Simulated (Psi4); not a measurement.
# Property calculation of SiH2SF

SiH2SF, multiplicity 2, computed with CASSCF/cc-pVDZ, ROHF (Psi4 1.11).

The geometry comes from this level: PBE0-D4/def2-TZVP.

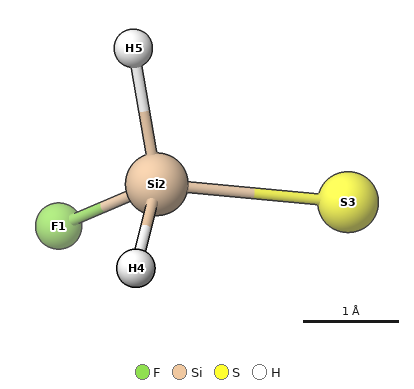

Figure 1. The structure (ball-and-stick view, seen at a tilt; atoms are numbered from 1 in the order of the input).

### Summary

| quantity | value |
| --- | --- |
| outcome | converged |
| total energy | −787.153142 hartree |
| SCF energy | −787.124318 hartree |
| CASSCF energy | −787.153142 hartree |
| correlation energy | −0.028824 hartree |
| basis functions | 60 |
| hardware | 1 thread of Intel Xeon (Granite Rapids), 16 GiB of memory available, shared host |
| wall time | 2.8 s |
| peak memory | 0.24 GiB |

The record of the run, not the program, notes: active space taken by orbital order; may be a local solution.

### The input (calc.in)
```
memory 1600 MB

molecule {
  0 2
  F     -0.61283818    -0.04403062     2.99597180
  Si     0.16251645    -0.15306782     0.08409281
  S     -2.16940559     2.00556634    -2.28845834
  H     -0.04440856    -2.82155008    -0.73888291
  H      2.75843322     0.87418731    -0.13095802
  units bohr
  symmetry c1
}

set {
  basis               cc-pVDZ
  reference           rohf
  puream              true
  scf_type            df
  restricted_docc     [18]
  active              [5]
  mcscf_type          df
  mcscf_maxiter       80
  mcscf_r_convergence 0.0001
  mcscf_e_convergence 1e-06
  nat_orbs            true
  maxiter             150
}

E, wfn = energy("casscf", return_wfn=True)
oeprop(wfn, "DIPOLE", "QUADRUPOLE", "MULLIKEN_CHARGES", "LOWDIN_CHARGES")
```

Launch command:
```bash
psi4 -n 1 calc.in calc.out
```

### Output
```
Psi4 1.11 release

   => Loading Basis Set <=

    Name: CC-PVDZ
    Role: ORBITAL
    Keyword: BASIS

         ---------------------------------------------------------
                                   SCF
                             ROHF Reference
                        1 Threads,   1525 MiB Core
         ---------------------------------------------------------

  ==> Geometry <==

    Molecular point group: c1
    Full point group: C1

    Geometry (in Bohr), charge = 0, multiplicity = 2:

       Center              X                  Y                   Z               Mass
    ------------   -----------------  -----------------  -----------------  -----------------
         F            0.297717476210    -0.748557308856     3.178426163201    18.998403162730
         SI           1.073072106210    -0.857594508856     0.266547173201    27.976926534650
         S           -1.258849933790     1.301039651144    -2.106003976799    31.972071174400
         H            0.866147096210    -3.526076768856    -0.556428546799     1.007825032230
         H            3.668988876210     0.169660621144     0.051496343201     1.007825032230

  Running in c1 symmetry.

  Rotational constants: A =      0.73787  B =      0.13023  C =      0.11537 [cm^-1]
  Rotational constants: A =  22120.75381  B =   3904.11698  C =   3458.70475 [MHz]
  Nuclear repulsion =  142.643701631235558

  Charge       = 0
  Multiplicity = 2
  Electrons    = 41
  Nalpha       = 21
  Nbeta        = 20

  ==> Algorithm <==

  SCF Algorithm Type is DF.
  DIIS enabled.
  MOM disabled.
  Fractional occupation disabled.
  Guess Type is SAD.
  Energy threshold   = 1.00e-08
  Density threshold  = 1.00e-08
  Integral threshold = 1.00e-12

  ==> Primary Basis <==

  Basis Set: CC-PVDZ
    Blend: CC-PVDZ
    Number of shells: 28
    Number of basis functions: 60
    Number of Cartesian functions: 63
    Spherical Harmonics?: true
    Max angular momentum: 2

   => Loading Basis Set <=

    Name: (CC-PVDZ AUX)
    Role: JKFIT
    Keyword: DF_BASIS_SCF

  ==> Integral Setup <==

  DFHelper Memory: AOs need 0.011 GiB; user supplied 1.118 GiB.
  SCF_SUBTYPE=INCORE selected. In-core MEM_DF algorithm will be used.
  Using in-core AOs.

  ==> MemDFJK: Density-Fitted J/K Matrices <==

    J tasked:                   Yes
    K tasked:                   Yes
    wK tasked:                   No
    Memory [MiB]:              1144
    Algorithm:                 Core
    Schwarz Cutoff:           1E-12
    Mask sparsity (%):       0.0000
    Fitting Condition:        1E-10

   => Auxiliary Basis Set <=

  Basis Set: (CC-PVDZ AUX)
    Blend: CC-PVDZ-JKFIT
    Number of shells: 114
    Number of basis functions: 340
    Number of Cartesian functions: 391
    Spherical Harmonics?: true
    Max angular momentum: 3

  Minimum eigenvalue in the overlap matrix is 1.3471944932E-02.
  Reciprocal condition number of the overlap matrix is 3.6962449974E-03.
    Using symmetric orthogonalization.

  ==> Pre-Iterations <==

  SCF Guess: Superposition of Atomic Densities via on-the-fly atomic UHF (no occupation information).

   -------------------------
    Irrep   Nso     Nmo
   -------------------------
     A         60      60
   -------------------------
    Total      60      60
   -------------------------

  ==> Iterations <==

                           Total Energy        Delta E     RMS |[F,P]|

   @DF-ROHF iter SAD:  -786.36888841438406   -7.86369e+02   0.00000e+00
   @DF-ROHF iter   1:  -787.04828242555675   -6.79394e-01   3.91141e-03 DIIS
   @DF-ROHF iter   2:  -787.10628485769257   -5.80024e-02   2.40459e-03 DIIS
   @DF-ROHF iter   3:  -787.12300665817781   -1.67218e-02   3.67213e-04 DIIS
   @DF-ROHF iter   4:  -787.12423523277164   -1.22857e-03   1.21919e-04 DIIS
   @DF-ROHF iter   5:  -787.12430974785559   -7.45151e-05   2.85837e-05 DIIS
   @DF-ROHF iter   6:  -787.12431753150463   -7.78365e-06   7.84832e-06 DIIS
   @DF-ROHF iter   7:  -787.12431826087175   -7.29367e-07   2.33399e-06 DIIS
   @DF-ROHF iter   8:  -787.12431833455901   -7.36873e-08   6.05461e-07 DIIS
   @DF-ROHF iter   9:  -787.12431834002200   -5.46299e-09   1.13436e-07 DIIS
   @DF-ROHF iter  10:  -787.12431834021061   -1.88606e-10   2.11719e-08 DIIS
   @DF-ROHF iter  11:  -787.12431834021527   -4.66116e-12   5.24081e-09 DIIS
  Energy and wave function converged.

  ==> Post-Iterations <==

    Orbital Energies [Eh]
    ---------------------

    Doubly Occupied:

       1A    -91.981075     2A    -68.863548     3A    -26.296024
       4A     -8.985413     5A     -6.665978     6A     -6.664936
       7A     -6.662531     8A     -6.206639     9A     -4.314282
      10A     -4.312811    11A     -4.311804    12A     -1.598249
      13A     -0.951042    14A     -0.764963    15A     -0.674749
      16A     -0.671232    17A     -0.627817    18A     -0.509248
      19A     -0.470950    20A     -0.404675

    Singly Occupied:

      21A     -0.233331

    Virtual:

      22A      0.151833    23A      0.168087    24A      0.205032
      25A      0.221980    26A      0.390962    27A      0.395340
      28A      0.405563    29A      0.475443    30A      0.492652
      31A      0.552066    32A      0.561870    33A      0.586234
      34A      0.678027    35A      0.709842    36A      0.714430
      37A      0.799477    38A      0.808134    39A      0.842902
      40A      0.945492    41A      0.952815    42A      0.997499
      43A      1.077741    44A      1.101113    45A      1.342187
      46A      1.499071    47A      1.571276    48A      1.586718
      49A      1.644154    50A      1.731166    51A      1.803091
      52A      1.840028    53A      2.140089    54A      2.257958
      55A      2.578228    56A      3.983522    57A      3.986200
      58A      4.048894    59A      4.055680    60A      4.276802

    Final Occupation by Irrep:
              A
    DOCC [    20 ]
    SOCC [     1 ]
    NA   [    21 ]
    NB   [    20 ]

  @DF-ROHF Final Energy:  -787.12431834021527

   => Energetics <=

    Nuclear Repulsion Energy =            142.6437016312355581
    One-Electron Energy =               -1375.1958264786374002
    Two-Electron Energy =                 445.4278065071865740
    Total Energy =                       -787.1243183402153818

Computation Completed

Properties will be evaluated at   0.000000,   0.000000,   0.000000 [a0]

Properties computed using the SCF density matrix

 Multipole Moments:

 ------------------------------------------------------------------------------------
     Multipole            Electronic (a.u.)      Nuclear  (a.u.)        Total (a.u.)
 ------------------------------------------------------------------------------------

 L = 1.  Multiply by 2.5417464519 to convert [e a0] to [Debye]
 Dipole X            :         -1.7390239            2.0960038            0.3569799
 Dipole Y            :          1.0721390           -1.2831206           -0.2109816
 Dipole Z            :          1.5008640           -1.8634999           -0.3626359
 Magnitude           :                                                    0.5508654

 ------------------------------------------------------------------------------------

	total time  =          1 seconds =       0.02 minutes
  Constructing Basis Sets for MCSCF...

   => Loading Basis Set <=

    Name: (CC-PVDZ AUX)
    Role: JKFIT
    Keyword: DF_BASIS_SCF

         ---------------------------------------------------------
                Multi-Configurational Self-Consistent Field
                            (a 'D E T C I' module)

         ---------------------------------------------------------

Warning: iopen=0,opentype!=closed. Making iopen=1

   ==> Parameters <==

    EX LEVEL       =        5      H0 BLOCKSIZE  =     1000
    VAL EX LEVEL   =        0      H0 GUESS SIZE =     1000
    H0COUPLINGSIZE =        0      H0 COUPLING   =       NO
    MAXITER        =       12      NUM PRINT     =       20
    NUM ROOTS      =        1      ICORE         =        1
    PRINT LVL      =        1      FCI           =      YES
    R CONV         = 1.00e-07      MIXED         =      YES
    E CONV         = 1.00e-06      MIXED4        =      YES
    R4S            =       NO      REPL OTF      =       NO
    DIAG METHOD    =      SEM      FOLLOW ROOT   =        0
    PRECONDITIONER = DAVIDSON      UPDATE        = DAVIDSON
    S              =   0.5000      Ms0           =       NO
    GUESS VECTOR   =  H0BLOCK      OPENTYPE      = HIGHSPIN
    COLLAPSE SIZE  =        1      HD AVG        = EVANGELISTI
    MAX NUM VECS   =       13      REF SYM       =     AUTO
    IOPEN        =      YES

    EX ALLOW       =  1  1  1  1  1
    STATE AVERAGE  =  0(1.00)

   ==> CI Orbital and Space information <==

   ------------------------------------
               Space    Total     A
   ------------------------------------
                 Nso       60    60
                 Nmo       60    60
               Ndocc       20    20
               Nsocc        1     1
   ------------------------------------
               MCSCF Spaces
   ------------------------------------
         Frozen DOCC        0     0
     Restricted DOCC       18    18
              Active        5     5
     Restricted UOCC       37    37
         Frozen UOCC        0     0
   ------------------------------------

   ==> Setting up CI strings <==

    There are 10 alpha and 10 beta strings
    The CI space requires 100 (1.00E+02) determinants and 1 blocks

   ==> Setting up DF-MCSCF integrals <==

  DFHelper Memory: AOs need 0.011 GiB; user supplied 1.192 GiB.
  SCF_SUBTYPE=INCORE selected. In-core MEM_DF algorithm will be used.
  Using in-core AOs.

  ==> MemDFJK: Density-Fitted J/K Matrices <==

    J tasked:                   Yes
    K tasked:                   Yes
    wK tasked:                   No
    Memory [MiB]:              1220
    Algorithm:                 Core
    Schwarz Cutoff:           1E-12
    Mask sparsity (%):       0.0000
    Fitting Condition:        1E-10

   => Auxiliary Basis Set <=

  Basis Set: (CC-PVDZ AUX)
    Blend: CC-PVDZ-JKFIT
    Number of shells: 114
    Number of basis functions: 340
    Number of Cartesian functions: 391
    Spherical Harmonics?: true
    Max angular momentum: 3

  DFHelper Memory: AOs need 0.011 GiB; user supplied 1.192 GiB.
  SCF_SUBTYPE=INCORE selected. In-core MEM_DF algorithm will be used.
  Using in-core AOs.

   ==> Starting DF-MCSCF iterations <==

           Iter         Total Energy       Delta E   Orb RMS    CI RMS  NCI NORB
   @DF-MCSCF  1:   -787.126361030280   -2.0427e-03  4.70e-04  1.53e-13    1    1  Initial CI
      Warning! Maxstep = 0.65, scaling to 0.50
   @DF-MCSCF  2:   -787.139937287575   -1.3576e-02  1.59e-03  2.90e-07    6    1  TS
   @DF-MCSCF  3:   -787.146694809638   -6.7575e-03  9.95e-04  2.27e-07    6    1  TS
   @DF-MCSCF  4:   -787.149049206401   -2.3544e-03  6.42e-04  2.20e-07    6    1  TS, DIIS
   @DF-MCSCF  5:   -787.150384754189   -1.3355e-03  4.53e-04  1.89e-07    6    1  TS, DIIS
   @DF-MCSCF  6:   -787.152349076920   -1.9643e-03  3.24e-04  2.08e-07    6    1  TS, DIIS
   @DF-MCSCF  7:   -787.152534492565   -1.8542e-04  2.16e-04  3.02e-07    5    1  TS, DIIS
   @DF-MCSCF  8:   -787.152974033929   -4.3954e-04  1.64e-04  1.20e-07    6    1  TS, DIIS
   @DF-MCSCF  9:   -787.153089214027   -1.1518e-04  1.02e-04  7.32e-08    6    1  TS, DIIS
   @DF-MCSCF 10:   -787.153129729729   -4.0516e-05  4.02e-05  6.76e-08    6    1  TS, DIIS
   @DF-MCSCF 11:   -787.153140322404   -1.0593e-05  1.89e-05  1.94e-08    8    1  TS, DIIS
   @DF-MCSCF 12:   -787.153142283138   -1.9607e-06  6.72e-06  8.83e-09    8    1  TS, DIIS
   @DF-MCSCF 13:   -787.153142450889   -1.6775e-07  4.09e-06  3.27e-09    8    1  TS, DIIS

          @DF-MCSCF has converged!

   @DF-MCSCF Final Energy: -787.153142450889050

   Computing CI Natural Orbitals

   ==> Starting CI iterations <==

    H0 Block Eigenvalue = -787.15314245

    Simultaneous Expansion Method (Block Davidson Method)
    Using 1 initial trial vectors

     Iter   Root       Total Energy       Delta E      C RMS

   @CI  0:     0   -787.153142450890   -6.3627E+00   6.6076E-13
    Warning: Norm of correction (root 0) is < 1.0E-13
   @CI  1:     0   -787.153142450890   0.0000E+00   2.8157E-13 c

   ==> Energetics <==

    SCF energy =         -787.124318340215382
    Total MCSCF energy = -787.153142450889050

   ==> MCSCF root 0 information <==

    MCSCF Root 0 energy =  -787.153142450889618

   Active Space Natural occupation numbers:

         A   1.983454         A   1.978356         A   1.000000
         A   0.020670         A   0.017520

   The 20 most important determinants:

    *   1   -0.990447  (    0,    0)  19AX 20AX 21AA
    *   2   -0.068720  (    2,    3)  19AX 21AA 22AX
    *   3   -0.051194  (    6,    7)  20AX 21AA 23AX
    *   4   -0.049610  (    0,    9)  19AA 20AA 21AA 22AB 23AB
    *   5   -0.048506  (    9,    0)  19AB 20AB 21AA 22AA 23AA
    *   6   -0.046400  (    5,    6)  19AX 21AA 23AX
    *   7   -0.040797  (    3,    4)  20AX 21AA 22AX
    *   8    0.034034  (    6,    3)  19AB 20AA 21AA 22AB 23AA
    *   9    0.033982  (    2,    7)  19AA 20AB 21AA 22AA 23AB
    *  10   -0.015134  (    3,    6)  19AB 20AA 21AA 22AA 23AB
    *  11   -0.014966  (    5,    4)  19AA 20AB 21AA 22AB 23AA
    *  12   -0.010720  (    9,    9)  21AA 22AX 23AX
    *  13   -0.006555  (    4,    2)  19AA 20AX 21AB 23AA
    *  14   -0.003911  (    5,    7)  19AA 20AB 21AA 23AX
    *  15   -0.003882  (    6,    6)  19AB 20AA 21AA 23AX
    *  16    0.003357  (    2,    4)  19AA 20AB 21AA 22AX
    *  17    0.003320  (    3,    3)  19AB 20AA 21AA 22AX
    *  18   -0.003304  (    0,    7)  19AA 20AX 21AA 23AB
    *  19   -0.003251  (    6,    0)  19AB 20AX 21AA 23AA
    *  20   -0.003194  (    6,    4)  20AX 21AA 22AB 23AA

Properties will be evaluated at   0.000000,   0.000000,   0.000000 [a0]

Properties computed using the CASSCF density matrix

 Multipole Moments:

 ------------------------------------------------------------------------------------
     Multipole            Electronic (a.u.)      Nuclear  (a.u.)        Total (a.u.)
 ------------------------------------------------------------------------------------

 L = 1.  Multiply by 2.5417464519 to convert [e a0] to [Debye]
 Dipole X            :         -1.7763301            2.0960038            0.3196738
 Dipole Y            :          1.1066306           -1.2831206           -0.1764901
 Dipole Z            :          1.4631661           -1.8634999           -0.4003339
 Magnitude           :                                                    0.5418554

 ------------------------------------------------------------------------------------

Properties will be evaluated at   0.000000,   0.000000,   0.000000 [a0]
OEProp: No title given, name of density matrix used for the following properties is 'T'

 Multipole Moments:

 ------------------------------------------------------------------------------------
     Multipole            Electronic (a.u.)      Nuclear  (a.u.)        Total (a.u.)
 ------------------------------------------------------------------------------------

 L = 1.  Multiply by 2.5417464519 to convert [e a0] to [Debye]
 Dipole X            :         -1.7763301            2.0960038            0.3196738
 Dipole Y            :          1.1066306           -1.2831206           -0.1764901
 Dipole Z            :          1.4631661           -1.8634999           -0.4003339
 Magnitude           :                                                    0.5418554

 L = 2.  Multiply by 1.3450342976 to convert [e a0^2] to [Debye ang]
 Quadrupole XX       :        -79.7882271           56.4854344          -23.3027928
 Quadrupole XY       :         44.0232490          -43.5260149            0.4972342
 Quadrupole XZ       :        -54.4334338           54.6460759            0.2126421
 Quadrupole YY       :        -77.9609503           54.8848681          -23.0760823
 Quadrupole YZ       :         67.0779519          -66.4825269            0.5954250
 Quadrupole ZZ       :       -190.3935722          163.1925080          -27.2010642
 Traceless XX        :         36.2593561          -35.0355025            1.2238536
 Traceless YY        :         38.0866329          -36.6360687            1.4505641
 Traceless ZZ        :        -74.3459890           71.6715712           -2.6744178

 ------------------------------------------------------------------------------------
  Mulliken Charges: (a.u.)
   Center  Symbol    Alpha    Beta     Spin     Total
       1     F     4.71982  4.71984 -0.00002 -0.43967
       2    SI     6.58750  6.56500  0.02250  0.84750
       3     S     8.56810  7.60585  0.96226 -0.17395
       4     H     0.56229  0.55466  0.00763 -0.11694
       5     H     0.56229  0.55466  0.00763 -0.11694

   Total alpha = 21.00000, Total beta = 20.00000, Total charge = -0.00000

  Lowdin Charges: (a.u.)
   Center  Symbol    Alpha    Beta     Spin     Total
       1     F     4.59842  4.59847 -0.00005 -0.19689
       2    SI     6.85524  6.81339  0.04185  0.33137
       3     S     8.44663  7.50610  0.94053  0.04727
       4     H     0.54986  0.54102  0.00884 -0.09087
       5     H     0.54985  0.54102  0.00883 -0.09088

  Total alpha = 21.00000, Total beta = 20.00000, Total charge = -0.00000

    Psi4 run time: 0:00:02.07
```
